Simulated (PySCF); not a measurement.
**C2H8N2 (ethylenediamine) at 6 levels**

Wanted: a comparison of 6 runs (HF/STO-3G, B2PLYP/6-31G*, B3LYP/6-31G*, PBE0/def2-SVP, SVWN5/def2-SVPD, PBE0/def2-TZVP) of C2H8N2 (ethylenediamine). Input form: a Python script.

The results are computed with PySCF 2.14.0.

**1. The system as given**

The species is C2H8N2 (12 atoms), meant as a singlet with charge 0. SMILES: `NCCN`. The coordinates come from a PBE0-D4/def2-TZVP relaxation. This is one conformer, not always the lowest.

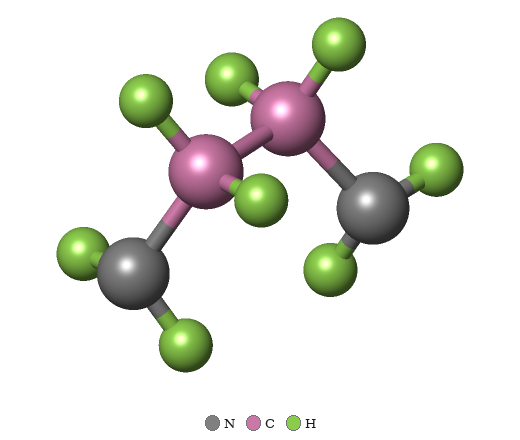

The structure, seen from a chosen angle (nitrogen grey, carbon pink, hydrogen green).

**2. Energy and forces at HF/STO-3G (run 1)**

Contents of run.py:

```python
# NCCN
from pyscf import gto, scf

molecule = gto.Mole()
molecule.atom = [
    ('N', (-0.762330, 1.126470, -0.710250)),
    ('C', (-0.316710, 0.591710, 0.567210)),
    ('C', (0.884280, -0.323240, 0.382180)),
    ('N', (0.675320, -1.480980, -0.468460)),
    ('H', (-1.212530, 0.402560, -1.256520)),
    ('H', (-1.451020, 1.854790, -0.574690)),
    ('H', (-0.020290, 1.431720, 1.203730)),
    ('H', (-1.103200, 0.042220, 1.112870)),
    ('H', (1.705110, 0.259400, -0.045830)),
    ('H', (1.217770, -0.672340, 1.365160)),
    ('H', (0.496030, -1.198660, -1.423440)),
    ('H', (-0.112430, -2.033650, -0.151960)),
]
molecule.max_memory = 1860
molecule.basis = 'sto-3g'
molecule.verbose = 4
molecule.build()

mf = scf.RHF(molecule)
mf.conv_tol = 1e-10
mf.kernel()
if not mf.converged:
    mf = mf.newton().run(mf.mo_coeff, mf.mo_occ)

e_final = mf.e_tot
print('E = %.10f Eh' % e_final)
grad = mf.nuc_grad_method().kernel()
dip = mf.dip_moment()
pop, q = mf.mulliken_pop()
```

The run is started by

```bash
$ OMP_NUM_THREADS=1 python run.py
```

The program printed:

```text
PySCF version 2.14.0

[... 62 lines left out ...]
converged SCF energy = -186.918529155029
[... 12 lines left out ...]
Dipole moment(X, Y, Z, Debye): -2.34038,  0.33071,  0.55670
[... 2 lines left out ...]
pop of  0 N 2s            1.55904
pop of  0 N 2px           1.49811
pop of  0 N 2py           1.14822
pop of  0 N 2pz           1.20879
pop of  1 C 1s            1.99213
pop of  1 C 2s            1.16320
pop of  1 C 2px           0.98025
pop of  1 C 2py           0.99279
pop of  1 C 2pz           0.89134
pop of  2 C 1s            1.99210
pop of  2 C 2s            1.15865
pop of  2 C 2px           0.97761
pop of  2 C 2py           0.90717
pop of  2 C 2pz           0.97488
pop of  3 N 1s            1.99519
pop of  3 N 2s            1.55104
pop of  3 N 2px           1.54955
pop of  3 N 2py           1.26350
pop of  3 N 2pz           1.04902
pop of  4 H 1s            0.84959
pop of  5 H 1s            0.84119
pop of  6 H 1s            0.93694
pop of  7 H 1s            0.96458
pop of  8 H 1s            0.92994
pop of  9 H 1s            0.94004
pop of  10 H 1s           0.84049
pop of  11 H 1s           0.84944
 ** Mulliken atomic charges  **
charge of    0N =     -0.40939
charge of    1C =     -0.01970
charge of    2C =     -0.01040
charge of    3N =     -0.40830
charge of    4H =      0.15041
charge of    5H =      0.15881
charge of    6H =      0.06306
charge of    7H =      0.03542
charge of    8H =      0.07006
charge of    9H =      0.05996
charge of   10H =      0.15951
charge of   11H =      0.15056
```

Run time: 2.1 s. Hardware: 1 thread of Intel Xeon Platinum 8259CL at 2.50GHz (Skylake/Cascade Lake), shared host; peak memory 0.12 GiB.

**3. A single-point energy at B2PLYP/6-31G(d) (spherical functions) (run 2)**

Contents of run.py:

```python
from pyscf import gto, dft, mp

mol = gto.Mole()
mol.atom = '''
N     -1.440595     2.128720    -1.342178
C     -0.598495     1.118170     1.071872
C      1.671047    -0.610835     0.722216
N      1.276170    -2.798647    -0.885261
H     -2.291350     0.760728    -2.374479
H     -2.742030     3.505045    -1.086007
H     -0.038343     2.705559     2.274720
H     -2.084746     0.079784     2.103020
H      3.222191     0.490195    -0.086606
H      2.301252    -1.270538     2.579779
H      0.937361    -2.265139    -2.689912
H     -0.212462    -3.843042    -0.287163
'''
mol.charge = 0
mol.max_memory = 1860
mol.basis = '6-31g*'
mol.verbose = 3
mol.spin = 0
mol.unit = 'bohr'
mol.build()

mf = dft.RKS(mol, xc='0.53*HF + 0.47*B88, 0.73*LYP')
mf.grids.level = 5
mf.conv_tol = 1e-10
mf.kernel()
if not mf.converged:
    mf = mf.newton().run(mf.mo_coeff, mf.mo_occ)

pt = mp.MP2(mf, frozen=4).run()
e_final = mf.e_tot + 0.27 * pt.e_corr
print('PT2 part  %.8f' % (0.27 * pt.e_corr))
print('E = %.10f Eh' % e_final)
mf.analyze()
```

The run is started by

```bash
$ OMP_NUM_THREADS=1 python run.py
```

The program printed:

```text
converged SCF energy = -190.082595266709
E(RMP2) = -190.791335262801  E_corr = -0.708739996092581
E(SCS-RMP2) = -190.78287784933  E_corr = -0.700282582620893
PT2 part  -0.19135980
E = -190.2739550657 Eh
**** MO energy ****
MO #1   energy= -14.8196977392716  occ= 2
MO #2   energy= -14.8147132798682  occ= 2
MO #3   energy= -10.6321769172033  occ= 2
MO #4   energy= -10.6273975113073  occ= 2
MO #5   energy= -1.02039223729254  occ= 2
MO #6   energy= -0.980480456741372 occ= 2
MO #7   energy= -0.807756701048733 occ= 2
MO #8   energy= -0.682441627497979 occ= 2
MO #9   energy= -0.574341801640688 occ= 2
MO #10  energy= -0.566186767721534 occ= 2
MO #11  energy= -0.511107882677214 occ= 2
MO #12  energy= -0.500739695491301 occ= 2
MO #13  energy= -0.445159060491792 occ= 2
MO #14  energy= -0.424491305611175 occ= 2
MO #15  energy= -0.409216135157973 occ= 2
MO #16  energy= -0.305102943320939 occ= 2
MO #17  energy= -0.284224743702935 occ= 2
MO #18  energy= 0.125911885251895  occ= 0
MO #19  energy= 0.179124521046522  occ= 0
MO #20  energy= 0.182848638182116  occ= 0
MO #21  energy= 0.20258981674413   occ= 0
MO #22  energy= 0.221915150419167  occ= 0
MO #23  energy= 0.237497399648574  occ= 0
MO #24  energy= 0.254650149397597  occ= 0
MO #25  energy= 0.269508351355864  occ= 0
MO #26  energy= 0.312641962691356  occ= 0
MO #27  energy= 0.33497675745237   occ= 0
MO #28  energy= 0.365426706197406  occ= 0
MO #29  energy= 0.640847772650602  occ= 0
MO #30  energy= 0.661950141661575  occ= 0
MO #31  energy= 0.674883251226794  occ= 0
MO #32  energy= 0.680459674993838  occ= 0
MO #33  energy= 0.713407979437295  occ= 0
MO #34  energy= 0.773650838144687  occ= 0
MO #35  energy= 0.841374241097108  occ= 0
MO #36  energy= 0.84649715318025   occ= 0
MO #37  energy= 0.875251437421361  occ= 0
MO #38  energy= 0.910865805358581  occ= 0
MO #39  energy= 0.950382460277316  occ= 0
MO #40  energy= 0.981417205621195  occ= 0
MO #41  energy= 1.00070204717183   occ= 0
MO #42  energy= 1.03216845935917   occ= 0
MO #43  energy= 1.04310388043583   occ= 0
MO #44  energy= 1.05905335959126   occ= 0
MO #45  energy= 1.06693626510344   occ= 0
MO #46  energy= 1.08306216194724   occ= 0
MO #47  energy= 1.12096308405442   occ= 0
MO #48  energy= 1.16436053676704   occ= 0
MO #49  energy= 1.22609980276478   occ= 0
MO #50  energy= 1.4102912484866    occ= 0
MO #51  energy= 1.56008670004188   occ= 0
MO #52  energy= 1.59384573312146   occ= 0
MO #53  energy= 1.63687272325908   occ= 0
MO #54  energy= 1.68985112119492   occ= 0
MO #55  energy= 1.79867277817358   occ= 0
MO #56  energy= 1.8448992327844    occ= 0
MO #57  energy= 1.98935404062679   occ= 0
MO #58  energy= 2.06745323669649   occ= 0
MO #59  energy= 2.1655019421397    occ= 0
MO #60  energy= 2.17276892302786   occ= 0
MO #61  energy= 2.19257743982288   occ= 0
MO #62  energy= 2.20389074564023   occ= 0
MO #63  energy= 2.34490640780497   occ= 0
MO #64  energy= 2.36877385675515   occ= 0
MO #65  energy= 2.47315367203438   occ= 0
MO #66  energy= 2.49049391323891   occ= 0
MO #67  energy= 2.53708096702178   occ= 0
MO #68  energy= 2.63796900997266   occ= 0
MO #69  energy= 2.67627202073379   occ= 0
MO #70  energy= 2.81109906378861   occ= 0
MO #71  energy= 2.84266386795118   occ= 0
MO #72  energy= 2.89982243851584   occ= 0
 ** Mulliken atomic charges  **
charge of    0N =     -0.48627
charge of    1C =     -0.07443
charge of    2C =     -0.06431
charge of    3N =     -0.48116
charge of    4H =      0.18907
charge of    5H =      0.19927
charge of    6H =      0.09001
charge of    7H =      0.05586
charge of    8H =      0.09753
charge of    9H =      0.08781
charge of   10H =      0.19678
charge of   11H =      0.18985
Dipole moment(X, Y, Z, Debye): -2.36659,  0.33419,  0.43241
```

It took 21 s on 1 thread of Intel Xeon Platinum 8259CL at 2.50GHz (Skylake/Cascade Lake), shared host; peak memory 0.37 GiB.

Runs 3 to 4 aren't shown in full; the table further down has their settings and results.

**4. Energy and forces at SVWN5/def2-SVPD (run 5)**

Contents of job.py:

```python
import pyscf.grad
from pyscf import gto, dft

system = gto.M(
    atom='''
N       -0.762330       1.126470      -0.710250
C       -0.316710       0.591710       0.567210
C        0.884280      -0.323240       0.382180
N        0.675320      -1.480980      -0.468460
H       -1.212530       0.402560      -1.256520
H       -1.451020       1.854790      -0.574690
H       -0.020290       1.431720       1.203730
H       -1.103200       0.042220       1.112870
H        1.705110       0.259400      -0.045830
H        1.217770      -0.672340       1.365160
H        0.496030      -1.198660      -1.423440
H       -0.112430      -2.033650      -0.151960
''',
    basis='def2-svpd',
    charge=0,
    max_memory=1860,
    spin=0,
    verbose=4,
)

mf = dft.RKS(system, xc='svwn')
mf.conv_tol = 1e-10
mf.grids.level = 5
mf.kernel()
if not mf.converged:
    mf = mf.newton().run(mf.mo_coeff, mf.mo_occ)

e_tot = mf.e_tot
print('E(%s) = %.9f' % ('SVWN5', e_tot))
grad = mf.Gradients().kernel()
mf.analyze()
```

The run is started by

```bash
$ OMP_NUM_THREADS=1 python job.py
```

The program printed:

```text
PySCF version 2.14.0

[... 107 lines left out ...]
MO #1   energy= -13.8525808006083  occ= 2
[... 12 lines left out ...]
MO #14  energy= -0.328689313652969 occ= 2
[... 12 lines left out ...]
MO #27  energy= 0.134073047593257  occ= 0
[... 12 lines left out ...]
MO #40  energy= 0.290969998950011  occ= 0
[... 12 lines left out ...]
MO #53  energy= 0.39630131258971   occ= 0
[... 12 lines left out ...]
MO #66  energy= 0.548292293010067  occ= 0
[... 12 lines left out ...]
MO #79  energy= 0.879941173007734  occ= 0
[... 12 lines left out ...]
MO #92  energy= 1.22192293590756   occ= 0
[... 12 lines left out ...]
MO #105 energy= 1.73330002464355   occ= 0
[... 12 lines left out ...]
MO #118 energy= 2.09227689246845   occ= 0
[... 12 lines left out ...]
MO #131 energy= 2.71403553075677   occ= 0
[... 12 lines left out ...]
MO #144 energy= 3.513018565393     occ= 0
[... 120 lines left out ...]
pop of  8 H 3py           0.00161
pop of  8 H 3pz           0.00102
pop of  9 H 1s            0.88257
pop of  9 H 2s            0.00450
pop of  9 H 2px           0.00036
pop of  9 H 2py           0.00084
pop of  9 H 2pz           0.00065
pop of  9 H 3px           0.00058
pop of  9 H 3py           0.00082
pop of  9 H 3pz           0.00063
pop of  10 H 1s           0.77489
pop of  10 H 2s           0.00600
pop of  10 H 2px          0.00606
pop of  10 H 2py          0.00280
pop of  10 H 2pz          0.00109
pop of  10 H 3px          0.00292
pop of  10 H 3py          0.00229
pop of  10 H 3pz          0.00033
pop of  11 H 1s           0.78032
pop of  11 H 2s           0.00593
pop of  11 H 2px          0.00623
pop of  11 H 2py          0.00332
pop of  11 H 2pz          0.00029
pop of  11 H 3px          0.00334
pop of  11 H 3py          0.00110
pop of  11 H 3pz          0.00051
 ** Mulliken atomic charges  **
charge of    0N =     -0.49144
charge of    1C =     -0.12977
charge of    2C =     -0.12014
charge of    3N =     -0.48201
charge of    4H =      0.19585
charge of    5H =      0.20959
charge of    6H =      0.11281
charge of    7H =      0.07863
charge of    8H =      0.11484
charge of    9H =      0.10905
charge of   10H =      0.20363
charge of   11H =      0.19896
Dipole moment(X, Y, Z, Debye): -2.07799,  0.34688,  0.52104
```

It took 52 s on 1 thread of Intel Xeon Platinum 8259CL at 2.50GHz (Skylake/Cascade Lake), shared host; peak memory 1 GiB.

**5. Energy and gradient at PBE0/def2-TZVP (run 6)**

Contents of job.py:

```python
# NCCN
import pyscf.grad
from pyscf import gto, dft

mol = gto.Mole()
mol.atom = '''
N     -0.762330     1.126470    -0.710250
C     -0.316710     0.591710     0.567210
C      0.884280    -0.323240     0.382180
N      0.675320    -1.480980    -0.468460
H     -1.212530     0.402560    -1.256520
H     -1.451020     1.854790    -0.574690
H     -0.020290     1.431720     1.203730
H     -1.103200     0.042220     1.112870
H      1.705110     0.259400    -0.045830
H      1.217770    -0.672340     1.365160
H      0.496030    -1.198660    -1.423440
H     -0.112430    -2.033650    -0.151960
'''
mol.basis = 'def2-tzvp'
mol.verbose = 4
mol.max_memory = 1860
mol.build()

mf = dft.RKS(mol, xc='pbe0')
mf.conv_tol = 1e-10
mf.grids.level = 5
mf.kernel()
if not mf.converged:
    mf = mf.newton().run(mf.mo_coeff, mf.mo_occ)

energy = mf.e_tot
print('Final energy', energy)
grad = mf.Gradients().kernel()
dip = mf.dip_moment()
pop, q = mf.mulliken_pop()
```

The run is started by

```bash
$ OMP_NUM_THREADS=1 python job.py
```

The program printed:

```text
PySCF version 2.14.0

[... 79 lines left out ...]
converged SCF energy = -190.367220739147
Final energy -190.36722073914743
[... 12 lines left out ...]
Dipole moment(X, Y, Z, Debye): -2.16961,  0.32336,  0.43911
[... 146 lines left out ...]
pop of  7 H 2px           0.00823
pop of  7 H 2py           0.00590
pop of  7 H 2pz           0.00603
pop of  8 H 1s            0.27389
pop of  8 H 2s            0.48179
pop of  8 H 3s            0.12062
pop of  8 H 2px           0.00942
pop of  8 H 2py           0.00622
pop of  8 H 2pz           0.00511
pop of  9 H 1s            0.27452
pop of  9 H 2s            0.48853
pop of  9 H 3s            0.11268
pop of  9 H 2px           0.00542
pop of  9 H 2py           0.00451
pop of  9 H 2pz           0.01079
pop of  10 H 1s           0.27176
pop of  10 H 2s           0.40195
pop of  10 H 3s           0.07067
pop of  10 H 2px          0.01109
pop of  10 H 2py          0.00870
pop of  10 H 2pz          0.01737
pop of  11 H 1s           0.27147
pop of  11 H 2s           0.40895
pop of  11 H 3s           0.07366
pop of  11 H 2px          0.01665
pop of  11 H 2py          0.01299
pop of  11 H 2pz          0.00715
 ** Mulliken atomic charges  **
charge of    0N =     -0.52679
charge of    1C =     -0.13293
charge of    2C =     -0.05908
charge of    3N =     -0.52832
charge of    4H =      0.20590
charge of    5H =      0.22216
charge of    6H =      0.09694
charge of    7H =      0.08806
charge of    8H =      0.10294
charge of    9H =      0.10354
charge of   10H =      0.21846
charge of   11H =      0.20913
```

Run time: 2 min. Hardware: 1 thread of Intel Xeon Platinum 8259CL at 2.50GHz (Skylake/Cascade Lake), shared host; peak memory 2.3 GiB.

**6. All runs side by side**

| run | level | task | frozen core orbitals | energy (Eh) | dipole moment (D) | HOMO energy (eV) | LUMO energy (eV) | wall time |
| --- | --- | --- | --- | --- | --- | --- | --- | --- |
| 1 | HF/STO-3G | gradient | – | -186.918529 | 2.43 | -8.32 | 15.74 | 2.1 s |
| 2 | B2PLYP/6-31G* (spherical functions) | energy | 4 | -190.273955 | 2.43 | -7.73 | 3.43 | 21 s |
| 3 | B3LYP/6-31G* (Cartesian functions) | gradient | – | -190.509833 | 2.36 | -6.01 | 1.84 | 32 s |
| 4 | PBE0/def2-SVP | gradient | – | -190.151634 | 2.25 | -6.36 | 1.56 | 44 s |
| 5 | SVWN5/def2-SVPD | gradient | – | -188.740172 | 2.17 | -5.39 | -0.26 | 52 s |
| 6 | PBE0/def2-TZVP | gradient | – | -190.367221 | 2.24 | -6.65 | 0.85 | 2 min |

**7. What came out**

| quantity | value |
| --- | --- |
| run 6: total energy | -190.36722 Eh |
| run 6: dipole moment | 2.24 D |
| run 6: HOMO energy | -6.65 eV |
| run 6: LUMO energy | 0.85 eV |
| run 6: HOMO–LUMO gap | 7.50 eV |
| run 6: largest force on an atom | 0.013 eV/Å |

**Reading.** The dipole moment (its size) runs from 2.17 D (SVWN5/def2-SVPD) to 2.43 D (B2PLYP/6-31G*). The two ends differ in method and basis. A double hybrid's value is that of its SCF part. The HOMO–LUMO gap runs from 5.13 eV (SVWN5/def2-SVPD) to 24.06 eV (HF/STO-3G). Totals of different functionals can't be ranked against each other. In run 1 the basis is minimal, so the values are rough. All runs together took 4.5 min, the longest 2 min.
